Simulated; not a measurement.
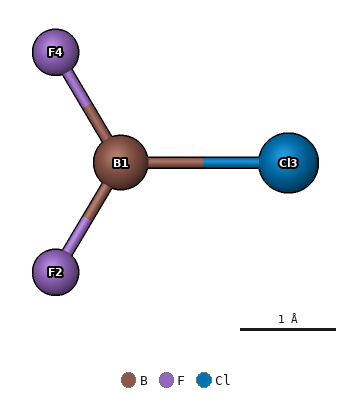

The structure as given in the input (ball-and-stick view, seen on its broad side; atoms are numbered from 1 in the order of the input). Bond lengths as drawn: B–Cl 1.77 Å and B–F 1.35 Å.

# Run report: BClF2, molecular dynamics (part 1 of 5)

- system: BClF2
- method: RKS PBE0-D4/6-31G

It belongs to a series of runs on one base structure; here: dynamics from the start. Figures and captions count atoms from 1; the log counts them from 0 in places.

Input file:
```yaml
crystal:
  periodic: [false, false, false]
  atoms:
    - { symbol: B, position_ang: [0.031601, 0.0, -0.018238] }
    - { symbol: F, position_ang: [0.015911, 0.0, 1.329253] }
    - { symbol: Cl, position_ang: [1.563386, 0.0, -0.902609] }
    - { symbol: F, position_ang: [-1.143199, 0.0, -0.678406] }
basis:
  gaussian: { orbitals: "6-31G" }
hamiltonian:
  xc: pbe0
  dispersion: d4
md:
  timestep: 2.0
  n_steps: 150
  ensemble: nvt_langevin
  temperature: 50.0
  initial_velocities: maxwell_boltzmann
  seed: 583637
  friction: 0.05
  temperature_schedule:
    - { n_steps: 37, end_temperature: 50.0 }
    - { n_steps: 113, end_temperature: 12.5 }
```

Hardware: 1 thread of Arm Neoverse V1, 24 GiB of memory available, shared host.

Launched with:
```bash
dft run input.yaml --threads 1 --pin off --max-ram 2048MiB --backend cpu --events-out ev --progress --plain --runs-dir out
```

What the program printed:
```
Engine: dft, aarch64-unknown-linux-gnu
Functional definition: PBE0
  parameter a = 0.25
  parameter kappa = 0.804
  parameter beta = 0.06672455060314922
  exchange = (1 - a)*pbe_x(kappa = kappa, mu = beta*pi^2/3) + a*exact_x
  correlation = pbe_c(beta = beta)
461 factors; integrals over basis functions are off by at most 1.2e-4 eV
mean field evaluation 1: about -18622.0343 eV, gradient 3.4e1 eV
mean field evaluation 2: about -18619.9779 eV, gradient 5.1e1 eV
mean field evaluation 4: about -18624.0478 eV, gradient 8.1e-1 eV
mean field evaluation 8: about -18624.0485 eV, gradient 1.7e-3 eV
mean field -18624.04847398 eV, -684.4211575852 hartree, gradient 1.3e-5 eV, S^2 0.000000; 0 other end points of the search recorded, 0 dependent functions left out
the calculation of the forces begins
reference -18624.04848791 eV, -684.4211580972 hartree; 20, 20 occupied and 20, 20 virtual orbitals, 461 factors
md step     0: t =     0.00 fs  T =    37.5 K (target 50.0 K)  F+E_penalty+E_count = -18624.10172726 eV  E_kin = 0.019389 eV  (22 SCF iters)
these checks for a lower state are left out or cut short: starts, cluster_reference, orbital_swaps, neighbouring_geometries, increment
461 factors; integrals over basis functions are off by at most 1.2e-4 eV
mean field evaluation 16: about -18624.0476 eV, gradient 1.8e-2 eV
mean field -18624.04762947 eV, -684.4211265503 hartree, gradient 6.0e-5 eV, S^2 0.000000; 0 other end points of the search recorded, 0 dependent functions left out
the calculation of the forces begins
reference -18624.04764342 eV, -684.4211270627 hartree; 20, 20 occupied and 20, 20 virtual orbitals, 461 factors
md step     1: t =     2.00 fs  T =    28.8 K (target 50.0 K)  F+E_penalty+E_count = -18624.10086349 eV  E_kin = 0.014878 eV  (23 SCF iters)
[... from here on the SCF iterations and repeated set-up lines of each step are left out, up to the last step ...]
md step     2: t =     4.00 fs  T =    30.7 K (target 50.0 K)  F+E_penalty+E_count = -18624.09890201 eV  E_kin = 0.015890 eV  (23 SCF iters)
md step     3: t =     6.00 fs  T =    36.2 K (target 50.0 K)  F+E_penalty+E_count = -18624.09578112 eV  E_kin = 0.018693 eV  (23 SCF iters)
md step     4: t =     8.00 fs  T =    26.0 K (target 50.0 K)  F+E_penalty+E_count = -18624.09302243 eV  E_kin = 0.013460 eV  (23 SCF iters)
md step     5: t =    10.00 fs  T =    42.9 K (target 50.0 K)  F+E_penalty+E_count = -18624.09287634 eV  E_kin = 0.022166 eV  (23 SCF iters)
md step     6: t =    12.00 fs  T =    48.4 K (target 50.0 K)  F+E_penalty+E_count = -18624.09272378 eV  E_kin = 0.025024 eV  (23 SCF iters)
md step     7: t =    14.00 fs  T =    39.2 K (target 50.0 K)  F+E_penalty+E_count = -18624.09231935 eV  E_kin = 0.020242 eV  (23 SCF iters)
md step     8: t =    16.00 fs  T =    28.5 K (target 50.0 K)  F+E_penalty+E_count = -18624.09284056 eV  E_kin = 0.014759 eV  (23 SCF iters)
md step     9: t =    18.00 fs  T =    21.3 K (target 50.0 K)  F+E_penalty+E_count = -18624.09343371 eV  E_kin = 0.010999 eV  (23 SCF iters)
md step    10: t =    20.00 fs  T =    17.0 K (target 50.0 K)  F+E_penalty+E_count = -18624.09328299 eV  E_kin = 0.008807 eV  (23 SCF iters)
md step    11: t =    22.00 fs  T =    20.6 K (target 50.0 K)  F+E_penalty+E_count = -18624.09313156 eV  E_kin = 0.010674 eV  (23 SCF iters)
md step    12: t =    24.00 fs  T =    24.6 K (target 50.0 K)  F+E_penalty+E_count = -18624.09392454 eV  E_kin = 0.012702 eV  (24 SCF iters)
md step    13: t =    26.00 fs  T =    19.3 K (target 50.0 K)  F+E_penalty+E_count = -18624.09434439 eV  E_kin = 0.010001 eV  (23 SCF iters)
md step    14: t =    28.00 fs  T =    19.9 K (target 50.0 K)  F+E_penalty+E_count = -18624.09443919 eV  E_kin = 0.010290 eV  (23 SCF iters)
md step    15: t =    30.00 fs  T =    38.7 K (target 50.0 K)  F+E_penalty+E_count = -18624.09448565 eV  E_kin = 0.020023 eV  (22 SCF iters)
md step    16: t =    32.00 fs  T =    28.4 K (target 50.0 K)  F+E_penalty+E_count = -18624.09436553 eV  E_kin = 0.014686 eV  (23 SCF iters)
md step    17: t =    34.00 fs  T =    37.9 K (target 50.0 K)  F+E_penalty+E_count = -18624.09455800 eV  E_kin = 0.019596 eV  (23 SCF iters)
md step    18: t =    36.00 fs  T =    38.4 K (target 50.0 K)  F+E_penalty+E_count = -18624.09547610 eV  E_kin = 0.019835 eV  (22 SCF iters)
md step    19: t =    38.00 fs  T =    34.5 K (target 50.0 K)  F+E_penalty+E_count = -18624.09651301 eV  E_kin = 0.017848 eV  (21 SCF iters)
md step    20: t =    40.00 fs  T =    37.1 K (target 50.0 K)  F+E_penalty+E_count = -18624.09620111 eV  E_kin = 0.019194 eV  (23 SCF iters)
md step    21: t =    42.00 fs  T =    43.3 K (target 50.0 K)  F+E_penalty+E_count = -18624.09412266 eV  E_kin = 0.022371 eV  (23 SCF iters)
md step    22: t =    44.00 fs  T =    33.0 K (target 50.0 K)  F+E_penalty+E_count = -18624.09098387 eV  E_kin = 0.017063 eV  (23 SCF iters)
md step    23: t =    46.00 fs  T =    25.4 K (target 50.0 K)  F+E_penalty+E_count = -18624.08951891 eV  E_kin = 0.013139 eV  (20 SCF iters)
md step    24: t =    48.00 fs  T =    39.3 K (target 50.0 K)  F+E_penalty+E_count = -18624.09111366 eV  E_kin = 0.020314 eV  (24 SCF iters)
md step    25: t =    50.00 fs  T =    40.3 K (target 50.0 K)  F+E_penalty+E_count = -18624.09293481 eV  E_kin = 0.020851 eV  (22 SCF iters)
md step    26: t =    52.00 fs  T =    34.7 K (target 50.0 K)  F+E_penalty+E_count = -18624.09405108 eV  E_kin = 0.017922 eV  (22 SCF iters)
md step    27: t =    54.00 fs  T =    30.3 K (target 50.0 K)  F+E_penalty+E_count = -18624.09424009 eV  E_kin = 0.015661 eV  (22 SCF iters)
md step    28: t =    56.00 fs  T =    56.4 K (target 50.0 K)  F+E_penalty+E_count = -18624.09140524 eV  E_kin = 0.029167 eV  (22 SCF iters)
md step    29: t =    58.00 fs  T =    32.9 K (target 50.0 K)  F+E_penalty+E_count = -18624.08626687 eV  E_kin = 0.017012 eV  (22 SCF iters)
md step    30: t =    60.00 fs  T =    38.9 K (target 50.0 K)  F+E_penalty+E_count = -18624.08409295 eV  E_kin = 0.020099 eV  (23 SCF iters)
md step    31: t =    62.00 fs  T =    29.6 K (target 50.0 K)  F+E_penalty+E_count = -18624.08620605 eV  E_kin = 0.015328 eV  (23 SCF iters)
md step    32: t =    64.00 fs  T =    46.3 K (target 50.0 K)  F+E_penalty+E_count = -18624.09051087 eV  E_kin = 0.023927 eV  (22 SCF iters)
md step    33: t =    66.00 fs  T =    34.2 K (target 50.0 K)  F+E_penalty+E_count = -18624.09307516 eV  E_kin = 0.017700 eV  (22 SCF iters)
md step    34: t =    68.00 fs  T =    36.5 K (target 50.0 K)  F+E_penalty+E_count = -18624.09421112 eV  E_kin = 0.018894 eV  (22 SCF iters)
md step    35: t =    70.00 fs  T =    34.9 K (target 50.0 K)  F+E_penalty+E_count = -18624.09514244 eV  E_kin = 0.018029 eV  (23 SCF iters)
md step    36: t =    72.00 fs  T =    44.5 K (target 50.0 K)  F+E_penalty+E_count = -18624.09651498 eV  E_kin = 0.023025 eV  (23 SCF iters)
md step    37: t =    74.00 fs  T =    18.6 K (target 50.0 K)  F+E_penalty+E_count = -18624.09766133 eV  E_kin = 0.009641 eV  (21 SCF iters)
md step    38: t =    76.00 fs  T =    31.8 K (target 49.8 K)  F+E_penalty+E_count = -18624.09833302 eV  E_kin = 0.016452 eV  (21 SCF iters)
md step    39: t =    78.00 fs  T =    26.8 K (target 49.5 K)  F+E_penalty+E_count = -18624.09815712 eV  E_kin = 0.013838 eV  (23 SCF iters)
md step    40: t =    80.00 fs  T =    43.4 K (target 49.2 K)  F+E_penalty+E_count = -18624.09753168 eV  E_kin = 0.022454 eV  (23 SCF iters)
md step    41: t =    82.00 fs  T =    42.6 K (target 48.8 K)  F+E_penalty+E_count = -18624.09713678 eV  E_kin = 0.022001 eV  (23 SCF iters)
md step    42: t =    84.00 fs  T =    59.3 K (target 48.5 K)  F+E_penalty+E_count = -18624.09629693 eV  E_kin = 0.030678 eV  (23 SCF iters)
md step    43: t =    86.00 fs  T =    60.9 K (target 48.2 K)  F+E_penalty+E_count = -18624.09504860 eV  E_kin = 0.031475 eV  (23 SCF iters)
md step    44: t =    88.00 fs  T =    55.4 K (target 47.8 K)  F+E_penalty+E_count = -18624.09518028 eV  E_kin = 0.028646 eV  (23 SCF iters)
md step    45: t =    90.00 fs  T =    52.7 K (target 47.5 K)  F+E_penalty+E_count = -18624.09607527 eV  E_kin = 0.027242 eV  (23 SCF iters)
md step    46: t =    92.00 fs  T =    49.7 K (target 47.2 K)  F+E_penalty+E_count = -18624.09563455 eV  E_kin = 0.025684 eV  (23 SCF iters)
md step    47: t =    94.00 fs  T =    49.7 K (target 46.8 K)  F+E_penalty+E_count = -18624.09213924 eV  E_kin = 0.025714 eV  (23 SCF iters)
md step    48: t =    96.00 fs  T =    30.1 K (target 46.5 K)  F+E_penalty+E_count = -18624.08755193 eV  E_kin = 0.015576 eV  (23 SCF iters)
md step    49: t =    98.00 fs  T =    25.8 K (target 46.2 K)  F+E_penalty+E_count = -18624.08574694 eV  E_kin = 0.013320 eV  (20 SCF iters)
md step    50: t =   100.00 fs  T =    30.7 K (target 45.9 K)  F+E_penalty+E_count = -18624.08766059 eV  E_kin = 0.015852 eV  (23 SCF iters)
md step    51: t =   102.00 fs  T =    35.0 K (target 45.5 K)  F+E_penalty+E_count = -18624.09104974 eV  E_kin = 0.018119 eV  (24 SCF iters)
md step    52: t =   104.00 fs  T =    45.0 K (target 45.2 K)  F+E_penalty+E_count = -18624.09338826 eV  E_kin = 0.023241 eV  (24 SCF iters)
md step    53: t =   106.00 fs  T =    50.5 K (target 44.9 K)  F+E_penalty+E_count = -18624.09476297 eV  E_kin = 0.026094 eV  (23 SCF iters)
md step    54: t =   108.00 fs  T =    69.3 K (target 44.5 K)  F+E_penalty+E_count = -18624.09561387 eV  E_kin = 0.035827 eV  (23 SCF iters)
md step    55: t =   110.00 fs  T =    62.3 K (target 44.2 K)  F+E_penalty+E_count = -18624.09474029 eV  E_kin = 0.032236 eV  (23 SCF iters)
md step    56: t =   112.00 fs  T =    75.8 K (target 43.9 K)  F+E_penalty+E_count = -18624.09377662 eV  E_kin = 0.039169 eV  (23 SCF iters)
md step    57: t =   114.00 fs  T =    63.5 K (target 43.5 K)  F+E_penalty+E_count = -18624.09373071 eV  E_kin = 0.032823 eV  (21 SCF iters)
md step    58: t =   116.00 fs  T =    39.5 K (target 43.2 K)  F+E_penalty+E_count = -18624.09370400 eV  E_kin = 0.020408 eV  (23 SCF iters)
md step    59: t =   118.00 fs  T =    49.4 K (target 42.9 K)  F+E_penalty+E_count = -18624.09326691 eV  E_kin = 0.025552 eV  (23 SCF iters)
md step    60: t =   120.00 fs  T =    53.3 K (target 42.5 K)  F+E_penalty+E_count = -18624.09108445 eV  E_kin = 0.027551 eV  (22 SCF iters)
md step    61: t =   122.00 fs  T =    47.3 K (target 42.2 K)  F+E_penalty+E_count = -18624.08924384 eV  E_kin = 0.024454 eV  (22 SCF iters)
md step    62: t =   124.00 fs  T =    43.9 K (target 41.9 K)  F+E_penalty+E_count = -18624.08838936 eV  E_kin = 0.022703 eV  (22 SCF iters)
md step    63: t =   126.00 fs  T =    43.1 K (target 41.5 K)  F+E_penalty+E_count = -18624.08796854 eV  E_kin = 0.022267 eV  (23 SCF iters)
md step    64: t =   128.00 fs  T =    44.0 K (target 41.2 K)  F+E_penalty+E_count = -18624.08821194 eV  E_kin = 0.022754 eV  (23 SCF iters)
md step    65: t =   130.00 fs  T =    50.0 K (target 40.9 K)  F+E_penalty+E_count = -18624.08714155 eV  E_kin = 0.025843 eV  (22 SCF iters)
md step    66: t =   132.00 fs  T =    36.7 K (target 40.5 K)  F+E_penalty+E_count = -18624.08519082 eV  E_kin = 0.018998 eV  (23 SCF iters)
md step    67: t =   134.00 fs  T =    40.1 K (target 40.2 K)  F+E_penalty+E_count = -18624.08593483 eV  E_kin = 0.020714 eV  (22 SCF iters)
md step    68: t =   136.00 fs  T =    35.6 K (target 39.9 K)  F+E_penalty+E_count = -18624.08764165 eV  E_kin = 0.018411 eV  (23 SCF iters)
md step    69: t =   138.00 fs  T =    43.3 K (target 39.5 K)  F+E_penalty+E_count = -18624.08977118 eV  E_kin = 0.022376 eV  (23 SCF iters)
md step    70: t =   140.00 fs  T =    42.7 K (target 39.2 K)  F+E_penalty+E_count = -18624.09077870 eV  E_kin = 0.022070 eV  (22 SCF iters)
md step    71: t =   142.00 fs  T =    35.4 K (target 38.9 K)  F+E_penalty+E_count = -18624.08834418 eV  E_kin = 0.018315 eV  (22 SCF iters)
md step    72: t =   144.00 fs  T =    33.5 K (target 38.6 K)  F+E_penalty+E_count = -18624.08634692 eV  E_kin = 0.017299 eV  (23 SCF iters)
md step    73: t =   146.00 fs  T =    35.6 K (target 38.2 K)  F+E_penalty+E_count = -18624.08921579 eV  E_kin = 0.018391 eV  (23 SCF iters)
md step    74: t =   148.00 fs  T =    40.3 K (target 37.9 K)  F+E_penalty+E_count = -18624.09328025 eV  E_kin = 0.020829 eV  (22 SCF iters)
md step    75: t =   150.00 fs  T =    37.8 K (target 37.6 K)  F+E_penalty+E_count = -18624.09422756 eV  E_kin = 0.019533 eV  (22 SCF iters)
md step    76: t =   152.00 fs  T =    27.2 K (target 37.2 K)  F+E_penalty+E_count = -18624.09218827 eV  E_kin = 0.014056 eV  (21 SCF iters)
md step    77: t =   154.00 fs  T =    21.4 K (target 36.9 K)  F+E_penalty+E_count = -18624.09056080 eV  E_kin = 0.011049 eV  (24 SCF iters)
md step    78: t =   156.00 fs  T =    35.0 K (target 36.6 K)  F+E_penalty+E_count = -18624.09222180 eV  E_kin = 0.018101 eV  (23 SCF iters)
md step    79: t =   158.00 fs  T =    41.8 K (target 36.2 K)  F+E_penalty+E_count = -18624.09492935 eV  E_kin = 0.021602 eV  (23 SCF iters)
md step    80: t =   160.00 fs  T =    38.7 K (target 35.9 K)  F+E_penalty+E_count = -18624.09589014 eV  E_kin = 0.020004 eV  (23 SCF iters)
md step    81: t =   162.00 fs  T =    26.1 K (target 35.6 K)  F+E_penalty+E_count = -18624.09453012 eV  E_kin = 0.013480 eV  (23 SCF iters)
md step    82: t =   164.00 fs  T =    40.3 K (target 35.2 K)  F+E_penalty+E_count = -18624.09065897 eV  E_kin = 0.020843 eV  (23 SCF iters)
md step    83: t =   166.00 fs  T =    40.3 K (target 34.9 K)  F+E_penalty+E_count = -18624.08546667 eV  E_kin = 0.020826 eV  (23 SCF iters)
md step    84: t =   168.00 fs  T =    23.5 K (target 34.6 K)  F+E_penalty+E_count = -18624.08236619 eV  E_kin = 0.012140 eV  (23 SCF iters)
md step    85: t =   170.00 fs  T =    21.0 K (target 34.2 K)  F+E_penalty+E_count = -18624.08173429 eV  E_kin = 0.010870 eV  (23 SCF iters)
md step    86: t =   172.00 fs  T =    21.6 K (target 33.9 K)  F+E_penalty+E_count = -18624.08333320 eV  E_kin = 0.011162 eV  (23 SCF iters)
md step    87: t =   174.00 fs  T =    41.0 K (target 33.6 K)  F+E_penalty+E_count = -18624.08694916 eV  E_kin = 0.021210 eV  (23 SCF iters)
md step    88: t =   176.00 fs  T =    42.3 K (target 33.2 K)  F+E_penalty+E_count = -18624.09165991 eV  E_kin = 0.021854 eV  (22 SCF iters)
md step    89: t =   178.00 fs  T =    55.4 K (target 32.9 K)  F+E_penalty+E_count = -18624.09566710 eV  E_kin = 0.028632 eV  (22 SCF iters)
md step    90: t =   180.00 fs  T =    54.8 K (target 32.6 K)  F+E_penalty+E_count = -18624.09726148 eV  E_kin = 0.028350 eV  (22 SCF iters)
md step    91: t =   182.00 fs  T =    49.8 K (target 32.2 K)  F+E_penalty+E_count = -18624.09775452 eV  E_kin = 0.025730 eV  (22 SCF iters)
md step    92: t =   184.00 fs  T =    34.7 K (target 31.9 K)  F+E_penalty+E_count = -18624.09749980 eV  E_kin = 0.017921 eV  (23 SCF iters)
md step    93: t =   186.00 fs  T =    31.2 K (target 31.6 K)  F+E_penalty+E_count = -18624.09620832 eV  E_kin = 0.016155 eV  (22 SCF iters)
md step    94: t =   188.00 fs  T =    39.5 K (target 31.2 K)  F+E_penalty+E_count = -18624.09387867 eV  E_kin = 0.020432 eV  (22 SCF iters)
md step    95: t =   190.00 fs  T =    38.0 K (target 30.9 K)  F+E_penalty+E_count = -18624.09122883 eV  E_kin = 0.019642 eV  (21 SCF iters)
md step    96: t =   192.00 fs  T =    35.4 K (target 30.6 K)  F+E_penalty+E_count = -18624.08946249 eV  E_kin = 0.018289 eV  (23 SCF iters)
md step    97: t =   194.00 fs  T =    34.0 K (target 30.3 K)  F+E_penalty+E_count = -18624.08785592 eV  E_kin = 0.017577 eV  (23 SCF iters)
md step    98: t =   196.00 fs  T =    23.7 K (target 29.9 K)  F+E_penalty+E_count = -18624.08650045 eV  E_kin = 0.012263 eV  (23 SCF iters)
md step    99: t =   198.00 fs  T =    15.8 K (target 29.6 K)  F+E_penalty+E_count = -18624.08554618 eV  E_kin = 0.008144 eV  (23 SCF iters)
md step   100: t =   200.00 fs  T =     7.8 K (target 29.3 K)  F+E_penalty+E_count = -18624.08554758 eV  E_kin = 0.004033 eV  (20 SCF iters)
md step   101: t =   202.00 fs  T =    17.7 K (target 28.9 K)  F+E_penalty+E_count = -18624.08740181 eV  E_kin = 0.009142 eV  (23 SCF iters)
md step   102: t =   204.00 fs  T =    25.7 K (target 28.6 K)  F+E_penalty+E_count = -18624.09005842 eV  E_kin = 0.013266 eV  (23 SCF iters)
md step   103: t =   206.00 fs  T =    42.3 K (target 28.3 K)  F+E_penalty+E_count = -18624.09249321 eV  E_kin = 0.021885 eV  (23 SCF iters)
md step   104: t =   208.00 fs  T =    27.8 K (target 27.9 K)  F+E_penalty+E_count = -18624.09293479 eV  E_kin = 0.014370 eV  (23 SCF iters)
md step   105: t =   210.00 fs  T =    29.4 K (target 27.6 K)  F+E_penalty+E_count = -18624.09220349 eV  E_kin = 0.015203 eV  (24 SCF iters)
md step   106: t =   212.00 fs  T =    31.7 K (target 27.3 K)  F+E_penalty+E_count = -18624.09180159 eV  E_kin = 0.016383 eV  (23 SCF iters)
md step   107: t =   214.00 fs  T =    38.8 K (target 26.9 K)  F+E_penalty+E_count = -18624.09259436 eV  E_kin = 0.020056 eV  (23 SCF iters)
md step   108: t =   216.00 fs  T =    37.6 K (target 26.6 K)  F+E_penalty+E_count = -18624.09495958 eV  E_kin = 0.019451 eV  (23 SCF iters)
md step   109: t =   218.00 fs  T =    38.7 K (target 26.3 K)  F+E_penalty+E_count = -18624.09685597 eV  E_kin = 0.019999 eV  (22 SCF iters)
md step   110: t =   220.00 fs  T =    42.2 K (target 25.9 K)  F+E_penalty+E_count = -18624.09662082 eV  E_kin = 0.021825 eV  (23 SCF iters)
md step   111: t =   222.00 fs  T =    43.2 K (target 25.6 K)  F+E_penalty+E_count = -18624.09599321 eV  E_kin = 0.022350 eV  (23 SCF iters)
md step   112: t =   224.00 fs  T =    47.3 K (target 25.3 K)  F+E_penalty+E_count = -18624.09429857 eV  E_kin = 0.024437 eV  (23 SCF iters)
md step   113: t =   226.00 fs  T =    30.8 K (target 24.9 K)  F+E_penalty+E_count = -18624.09144673 eV  E_kin = 0.015903 eV  (23 SCF iters)
md step   114: t =   228.00 fs  T =    27.5 K (target 24.6 K)  F+E_penalty+E_count = -18624.09092336 eV  E_kin = 0.014200 eV  (21 SCF iters)
md step   115: t =   230.00 fs  T =    36.1 K (target 24.3 K)  F+E_penalty+E_count = -18624.09318395 eV  E_kin = 0.018685 eV  (22 SCF iters)
md step   116: t =   232.00 fs  T =    43.3 K (target 23.9 K)  F+E_penalty+E_count = -18624.09522744 eV  E_kin = 0.022411 eV  (22 SCF iters)
md step   117: t =   234.00 fs  T =    34.6 K (target 23.6 K)  F+E_penalty+E_count = -18624.09510014 eV  E_kin = 0.017909 eV  (22 SCF iters)
md step   118: t =   236.00 fs  T =    21.7 K (target 23.3 K)  F+E_penalty+E_count = -18624.09341955 eV  E_kin = 0.011200 eV  (23 SCF iters)
md step   119: t =   238.00 fs  T =     7.0 K (target 23.0 K)  F+E_penalty+E_count = -18624.09176547 eV  E_kin = 0.003612 eV  (23 SCF iters)
md step   120: t =   240.00 fs  T =    11.8 K (target 22.6 K)  F+E_penalty+E_count = -18624.09138446 eV  E_kin = 0.006090 eV  (20 SCF iters)
md step   121: t =   242.00 fs  T =    16.8 K (target 22.3 K)  F+E_penalty+E_count = -18624.09108895 eV  E_kin = 0.008661 eV  (23 SCF iters)
md step   122: t =   244.00 fs  T =    16.4 K (target 22.0 K)  F+E_penalty+E_count = -18624.09102877 eV  E_kin = 0.008459 eV  (23 SCF iters)
md step   123: t =   246.00 fs  T =    26.0 K (target 21.6 K)  F+E_penalty+E_count = -18624.09281408 eV  E_kin = 0.013425 eV  (23 SCF iters)
md step   124: t =   248.00 fs  T =    32.2 K (target 21.3 K)  F+E_penalty+E_count = -18624.09650125 eV  E_kin = 0.016670 eV  (23 SCF iters)
md step   125: t =   250.00 fs  T =    35.0 K (target 21.0 K)  F+E_penalty+E_count = -18624.09947117 eV  E_kin = 0.018083 eV  (22 SCF iters)
md step   126: t =   252.00 fs  T =    37.8 K (target 20.6 K)  F+E_penalty+E_count = -18624.09943679 eV  E_kin = 0.019568 eV  (22 SCF iters)
md step   127: t =   254.00 fs  T =    27.8 K (target 20.3 K)  F+E_penalty+E_count = -18624.09725543 eV  E_kin = 0.014393 eV  (22 SCF iters)
md step   128: t =   256.00 fs  T =    22.8 K (target 20.0 K)  F+E_penalty+E_count = -18624.09583791 eV  E_kin = 0.011780 eV  (22 SCF iters)
md step   129: t =   258.00 fs  T =    15.9 K (target 19.6 K)  F+E_penalty+E_count = -18624.09669839 eV  E_kin = 0.008205 eV  (22 SCF iters)
md step   130: t =   260.00 fs  T =    14.8 K (target 19.3 K)  F+E_penalty+E_count = -18624.09774309 eV  E_kin = 0.007678 eV  (22 SCF iters)
md step   131: t =   262.00 fs  T =    20.1 K (target 19.0 K)  F+E_penalty+E_count = -18624.09730063 eV  E_kin = 0.010385 eV  (23 SCF iters)
md step   132: t =   264.00 fs  T =    13.5 K (target 18.6 K)  F+E_penalty+E_count = -18624.09522978 eV  E_kin = 0.007004 eV  (23 SCF iters)
md step   133: t =   266.00 fs  T =    10.4 K (target 18.3 K)  F+E_penalty+E_count = -18624.09283666 eV  E_kin = 0.005384 eV  (21 SCF iters)
md step   134: t =   268.00 fs  T =    13.1 K (target 18.0 K)  F+E_penalty+E_count = -18624.09205877 eV  E_kin = 0.006778 eV  (18 SCF iters)
md step   135: t =   270.00 fs  T =    18.9 K (target 17.6 K)  F+E_penalty+E_count = -18624.09365207 eV  E_kin = 0.009761 eV  (20 SCF iters)
```

Timing: the PBE0-D4/6-31G dynamics run behind this (4 atoms in its input) took 2.5 min of wall time on one thread of Arm Neoverse V1. The machine was shared, and the program was a development build.
